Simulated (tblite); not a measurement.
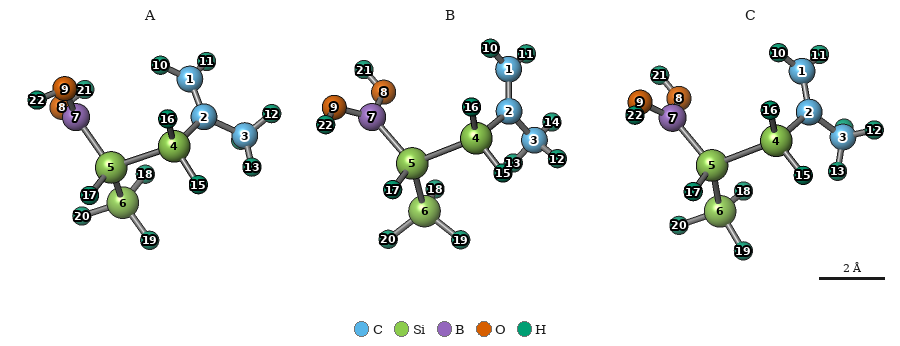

3 geometries from one relaxation of C3H13BO2Si3, in shuffled order. Style: ball-and-stick. Shown at a tilt.

All numbers below come from tblite, GFN2-xTB geometry optimisation, gas phase. 

Question: Put them in the order of the run, from the start to the converged end.

Answer: A, C, B. They are steps 0, 119, 244, at +165.0 kJ/mol, +5.35 kJ/mol relative to the last. H13 moves most after the best rigid fit: 1.75 Å. By element the largest moves are H 1.75 Å, O 1.29 Å, C 0.72 Å, Si 0.30 Å, B 0.20 Å. Near-neighbour distances that change, for instance: Si4–Si5 2.225 → 2.336 Å, B7–O8 1.451 → 1.351 Å, B7–O9 1.458 → 1.363 Å, Si5–Si6 2.239 → 2.327 Å. Bond angles that change, for instance: B7–O9–H22 104.7° → 117.8°, B7–O8–H21 105.0° → 115.3°, Si5–B7–O9 119.3° → 127.2°. Groups turn about B7–O9 by about 90°, B7–O8 by about 90°, C2–C3 by about 60°. The energy falls by 165.0 kJ/mol in 244 geometry steps. Cost: 5.3 s on 1 thread of Intel(R) Xeon(R) Platinum 8259CL CPU @ 2.50GHz, with other jobs on the host.
